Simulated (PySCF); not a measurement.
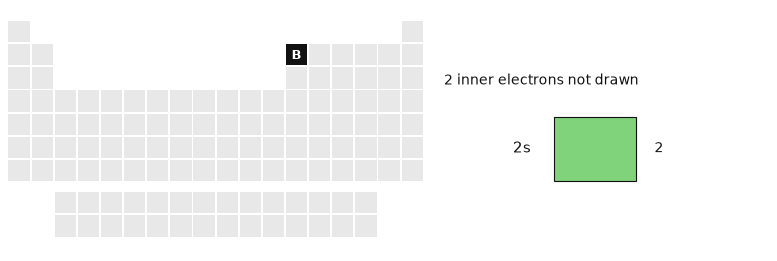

Left, the place of boron in the periodic table; right, the outer shells of the nominal configuration: a box for each of the 2l + 1 orbitals, shaded by the share of the shell that is filled, with the electron count at the right.

**Atomic calculation, with input and output: B⁺**

B⁺, configuration 1s2 2s2, multiplicity 1. Level asked for: unrestricted HF, pcseg-2, non-relativistic, point nucleus (PySCF).

Outcome:

| quantity | value |
| --- | --- |
| outcome | not converged |
| total energy | −24.234789 hartree |
| kinetic energy | 24.218960 hartree |
| −E/T (1 by the virial theorem at the basis-set limit) | 1.0007 |
| SCF iterations | 50 |
| hardware | 1 thread of AMD EPYC, 149 GiB of memory available, shared host |

Diagnosis:

The run did not meet its convergence test in 50 iterations, so its last values are not results. To bear in mind: level shift left on, which raises the virtual orbital energies.

Input:
```python
from pyscf import gto, scf, dft, mp, cc
import basis_set_exchange as bse
mol = gto.M(atom="B 0 0 0", charge=1, spin=0, symmetry="D2h",
            basis=gto.basis.parse(bse.get_basis("pcseg-2", elements=["B"], fmt="nwchem", header=False)))
mf = scf.UHF(mol)
mf.irrep_nelec = {'Ag': (2, 2)}
mf.kernel()
```

The script is an equivalent of what the driver set up; the driver computed the properties (radii, ⟨L²⟩, response) afterwards. It also set what the script leaves out: max_cycle = 50, level_shift = 10.0, guess = 1e. It held the occupations shell by shell, which the script's counts by irreducible representation don't always enforce.

Launched within a batch (the task file carries these settings):
```bash
OMP_NUM_THREADS=1 python <driver script> TASK.json OUT
```

Output (extracts):
```
damping factor = 0
level_shift factor = 10.0
DIIS = <class 'pyscf.scf.diis.CDIIS'>
diis_start_cycle = 1
diis_space = 10
diis_damp = 0
SCF conv_tol = 1e-09
SCF conv_tol_grad = None
number electrons alpha = 2  beta = 2
irrep_nelec {'Ag': (2, 2), 'B1g': (0, 0), 'B2g': (0, 0), 'B3g': (0, 0), 'Au': (0, 0), 'B1u': (0, 0), 'B2u': (0, 0), 'B3u': (0, 0)}
alpha HOMO (Ag) = -0.687622938441919  LUMO (B2u) = 9.80448100715677
  HOMO = -0.687622938442  LUMO = 9.80448100716  gap/eV = 285.50469
cycle= 1 E= -24.0201325719488  delta_E= -0.0468  |g|= 0.478  |ddm|= 0.462
alpha HOMO (Ag) = -0.713370659608051  LUMO (B1u) = 9.79972269695986
  HOMO = -0.713370659608  LUMO = 9.79972269696  gap/eV = 286.07584
cycle= 2 E= -24.0581543501681  delta_E= -0.038  |g|= 0.431  |ddm|= 0.37
alpha HOMO (Ag) = -0.77312763330703  LUMO (B3u) = 9.76048346860378
  HOMO = -0.773127633307  LUMO = 9.7604834686  gap/eV = 286.63416
cycle= 3 E= -24.0948066304078  delta_E= -0.0367  |g|= 0.381  |ddm|= 0.351
alpha HOMO (Ag) = -0.797637214266809  LUMO (B1u) = 9.7422543920644
  HOMO = -0.797637214267  LUMO = 9.74225439206  gap/eV = 286.80506
cycle= 4 E= -24.1244644362647  delta_E= -0.0297  |g|= 0.336  |ddm|= 0.28
alpha HOMO (Ag) = -0.81563946622328  LUMO (B2u) = 9.74204861242806
  HOMO = -0.815639466223  LUMO = 9.74204861243  gap/eV = 287.28933
cycle= 5 E= -24.1475063119221  delta_E= -0.023  |g|= 0.295  |ddm|= 0.22
alpha HOMO (Ag) = -0.801797964808554  LUMO (B2u) = 9.72967845269921
  HOMO = -0.801797964809  LUMO = 9.7296784527  gap/eV = 286.57607
cycle= 6 E= -24.1646856640987  delta_E= -0.0172  |g|= 0.262  |ddm|= 0.159
alpha HOMO (Ag) = -0.82767188501888  LUMO (B3u) = 9.72776540273909
  HOMO = -0.827671885019  LUMO = 9.72776540274  gap/eV = 287.22808
cycle= 7 E= -24.1789442900857  delta_E= -0.0143  |g|= 0.231  |ddm|= 0.133
alpha HOMO (Ag) = -0.874645629120663  LUMO (B1u) = 9.72068315371156
  HOMO = -0.874645629121  LUMO = 9.72068315371  gap/eV = 288.31358
cycle= 8 E= -24.1905563694778  delta_E= -0.0116  |g|= 0.203  |ddm|= 0.118
alpha HOMO (Ag) = -0.865834359076832  LUMO (B1u) = 9.72348068674096
  HOMO = -0.865834359077  LUMO = 9.72348068674  gap/eV = 288.14994
cycle= 9 E= -24.1994176985966  delta_E= -0.00886  |g|= 0.179  |ddm|= 0.0932
alpha HOMO (Ag) = -0.853478995592567  LUMO (B2u) = 9.72613337585049
  HOMO = -0.853478995593  LUMO = 9.72613337585  gap/eV = 287.88592
cycle= 10 E= -24.2062231506374  delta_E= -0.00681  |g|= 0.158  |ddm|= 0.0731
alpha HOMO (Ag) = -0.856057373581066  LUMO (B1u) = 9.7261982472393
  HOMO = -0.856057373581  LUMO = 9.72619824724  gap/eV = 287.95784
cycle= 11 E= -24.2115977621032  delta_E= -0.00537  |g|= 0.141  |ddm|= 0.0604
alpha HOMO (Ag) = -0.859135076555416  LUMO (B1u) = 9.7259926808098
  HOMO = -0.859135076555  LUMO = 9.72599268081  gap/eV = 288.03600
cycle= 12 E= -24.2158698738558  delta_E= -0.00427  |g|= 0.125  |ddm|= 0.0503
alpha HOMO (Ag) = -0.861101010279953  LUMO (B1u) = 9.72625667838602
  HOMO = -0.86110101028  LUMO = 9.72625667839  gap/eV = 288.09668
cycle= 13 E= -24.2192889611854  delta_E= -0.00342  |g|= 0.112  |ddm|= 0.042
alpha HOMO (Ag) = -0.862609630302227  LUMO (B1u) = 9.72654126785294
  HOMO = -0.862609630302  LUMO = 9.72654126785  gap/eV = 288.14547
cycle= 14 E= -24.2220408318464  delta_E= -0.00275  |g|=  0.1  |ddm|= 0.0352
alpha HOMO (Ag) = -0.865228061102011  LUMO (B1u) = 9.72558887605911
  HOMO = -0.865228061102  LUMO = 9.72558887606  gap/eV = 288.19081
cycle= 15 E= -24.2242543483159  delta_E= -0.00221  |g|= 0.0899  |ddm|= 0.0297
alpha HOMO (Ag) = -0.866907814378775  LUMO (B2u) = 9.72502191709673
  HOMO = -0.866907814379  LUMO = 9.7250219171  gap/eV = 288.22109
cycle= 16 E= -24.2260466892817  delta_E= -0.00179  |g|= 0.081  |ddm|= 0.0252
alpha HOMO (Ag) = -0.869261680725124  LUMO (B2u) = 9.72319911097943
  HOMO = -0.869261680725  LUMO = 9.72319911098  gap/eV = 288.23554
cycle= 17 E= -24.2274924041512  delta_E= -0.00145  |g|= 0.0732  |ddm|= 0.0214
alpha HOMO (Ag) = -0.869434470228533  LUMO (B3u) = 9.7241770268887
  HOMO = -0.869434470229  LUMO = 9.72417702689  gap/eV = 288.26685
cycle= 18 E= -24.2286891150335  delta_E= -0.0012  |g|= 0.0663  |ddm|= 0.0186
alpha HOMO (Ag) = -0.8700002303273  LUMO (B1u) = 9.72418437802729
  HOMO = -0.870000230327  LUMO = 9.72418437803  gap/eV = 288.28245
cycle= 19 E= -24.2296759177542  delta_E= -0.000987  |g|= 0.0602  |ddm|= 0.0163
alpha HOMO (Ag) = -0.870543794032224  LUMO (B1u) = 9.72417583397332
  HOMO = -0.870543794032  LUMO = 9.72417583397  gap/eV = 288.29701
cycle= 20 E= -24.2304931292799  delta_E= -0.000817  |g|= 0.0547  |ddm|= 0.0145
alpha HOMO (Ag) = -0.87100036744696  LUMO (B1u) = 9.72419400109087
  HOMO = -0.871000367447  LUMO = 9.72419400109  gap/eV = 288.30992
cycle= 21 E= -24.2311727189601  delta_E= -0.00068  |g|= 0.0499  |ddm|= 0.013
alpha HOMO (Ag) = -0.871385359622446  LUMO (B1u) = 9.72419594897175
  HOMO = -0.871385359622  LUMO = 9.72419594897  gap/eV = 288.32045
cycle= 22 E= -24.2317397162803  delta_E= -0.000567  |g|= 0.0455  |ddm|= 0.0119
alpha HOMO (Ag) = -0.871693355150454  LUMO (B3u) = 9.72420371814266
  HOMO = -0.87169335515  LUMO = 9.72420371814  gap/eV = 288.32905
cycle= 23 E= -24.2322142798716  delta_E= -0.000475  |g|= 0.0417  |ddm|= 0.0109
alpha HOMO (Ag) = -0.871967340526391  LUMO (B3u) = 9.72419790126337
  HOMO = -0.871967340526  LUMO = 9.72419790126  gap/eV = 288.33634
cycle= 24 E= -24.2326125312584  delta_E= -0.000398  |g|= 0.0382  |ddm|= 0.0101
alpha HOMO (Ag) = -0.872192327563146  LUMO (B2u) = 9.72419096071052
  HOMO = -0.872192327563  LUMO = 9.72419096071  gap/eV = 288.34228
cycle= 25 E= -24.2329475657474  delta_E= -0.000335  |g|= 0.035  |ddm|= 0.00942
alpha HOMO (Ag) = -0.872378993471544  LUMO (B2u) = 9.72418541132658
  HOMO = -0.872378993472  LUMO = 9.72418541133  gap/eV = 288.34720
cycle= 26 E= -24.2332300470488  delta_E= -0.000282  |g|= 0.0321  |ddm|= 0.00881
alpha HOMO (Ag) = -0.872553510410338  LUMO (B2u) = 9.72418361231842
  HOMO = -0.87255351041  LUMO = 9.72418361232  gap/eV = 288.35190
cycle= 27 E= -24.2334687030216  delta_E= -0.000239  |g|= 0.0295  |ddm|= 0.00827
alpha HOMO (Ag) = -0.872686168048  LUMO (B2u) = 9.72418232717601
  HOMO = -0.872686168048  LUMO = 9.72418232718  gap/eV = 288.35548
cycle= 28 E= -24.23367067184  delta_E= -0.000202  |g|= 0.0272  |ddm|= 0.00778
alpha HOMO (Ag) = -0.87279929992452  LUMO (B2u) = 9.72417982036924
  HOMO = -0.872799299925  LUMO = 9.72417982037  gap/eV = 288.35849
cycle= 29 E= -24.2338418430302  delta_E= -0.000171  |g|= 0.025  |ddm|= 0.00732
alpha HOMO (Ag) = -0.872901902270995  LUMO (B2u) = 9.72417965859679
  HOMO = -0.872901902271  LUMO = 9.7241796586  gap/eV = 288.36128
cycle= 30 E= -24.2339871082758  delta_E= -0.000145  |g|= 0.023  |ddm|= 0.00689
alpha HOMO (Ag) = -0.872988830619997  LUMO (B2u) = 9.72417926828198
  HOMO = -0.87298883062  LUMO = 9.72417926828  gap/eV = 288.36363
cycle= 31 E= -24.2341105247953  delta_E= -0.000123  |g|= 0.0212  |ddm|= 0.00649
alpha HOMO (Ag) = -0.873060921477931  LUMO (B2u) = 9.72417821692927
  HOMO = -0.873060921478  LUMO = 9.72417821693  gap/eV = 288.36556
cycle= 32 E= -24.2342154778877  delta_E= -0.000105  |g|= 0.0196  |ddm|= 0.0061
alpha HOMO (Ag) = -0.873123002702613  LUMO (B1u) = 9.72417762860369
  HOMO = -0.873123002703  LUMO = 9.7241776286  gap/eV = 288.36724
cycle= 33 E= -24.2343048051722  delta_E= -8.93e-05  |g|= 0.0181  |ddm|= 0.00573
alpha HOMO (Ag) = -0.873176063289089  LUMO (B1u) = 9.72417733050183
  HOMO = -0.873176063289  LUMO = 9.7241773305  gap/eV = 288.36867
cycle= 34 E= -24.2343808881771  delta_E= -7.61e-05  |g|= 0.0167  |ddm|= 0.00539
alpha HOMO (Ag) = -0.873221416923803  LUMO (B1u) = 9.72417703022283
  HOMO = -0.873221416924  LUMO = 9.72417703022  gap/eV = 288.36990
cycle= 35 E= -24.234445730456  delta_E= -6.48e-05  |g|= 0.0154  |ddm|= 0.00505
alpha HOMO (Ag) = -0.873260164307537  LUMO (B1u) = 9.72417671268656
  HOMO = -0.873260164308  LUMO = 9.72417671269  gap/eV = 288.37095
cycle= 36 E= -24.234501021799  delta_E= -5.53e-05  |g|= 0.0142  |ddm|= 0.00474
alpha HOMO (Ag) = -0.87329349686226  LUMO (B1u) = 9.72417676151688
  HOMO = -0.873293496862  LUMO = 9.72417676152  gap/eV = 288.37185
cycle= 37 E= -24.2345481908944  delta_E= -4.72e-05  |g|= 0.0131  |ddm|= 0.00444
alpha HOMO (Ag) = -0.873321235918583  LUMO (B1u) = 9.72417685968745
  HOMO = -0.873321235919  LUMO = 9.72417685969  gap/eV = 288.37261
cycle= 38 E= -24.2345884463567  delta_E= -4.03e-05  |g|= 0.0121  |ddm|= 0.00415
alpha HOMO (Ag) = -0.873345242849224  LUMO (B1u) = 9.72417682912607
  HOMO = -0.873345242849  LUMO = 9.72417682913  gap/eV = 288.37326
cycle= 39 E= -24.234622812696  delta_E= -3.44e-05  |g|= 0.0112  |ddm|= 0.00388
alpha HOMO (Ag) = -0.873365935046243  LUMO (B2u) = 9.72417675028395
  HOMO = -0.873365935046  LUMO = 9.72417675028  gap/eV = 288.37382
cycle= 40 E= -24.2346521597723  delta_E= -2.93e-05  |g|= 0.0104  |ddm|= 0.00363
alpha HOMO (Ag) = -0.873383780440875  LUMO (B2u) = 9.72417660541356
  HOMO = -0.873383780441  LUMO = 9.72417660541  gap/eV = 288.37431
cycle= 41 E= -24.2346772266758  delta_E= -2
```

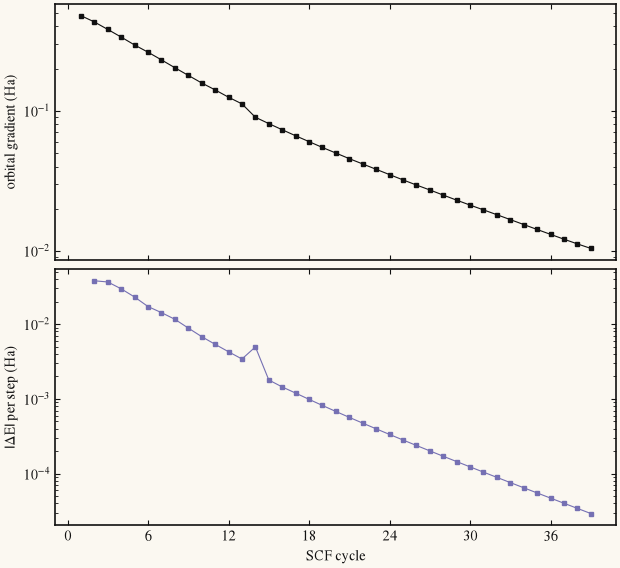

Convergence: orbital gradient and change of the energy from step to step (the smallest changes aren't drawn) against the SCF cycle. The residual is still falling at the last step (down to 0.01), so the run was stopped before it reached the threshold. It goes from 0.48 to 0.010 in 39 steps.

The PySCF run behind this lasted 0.46 s of wall time on one thread of AMD EPYC 7R43. The machine was shared, so the time is rough. Work shared with other runs, such as the integrals, isn't counted.
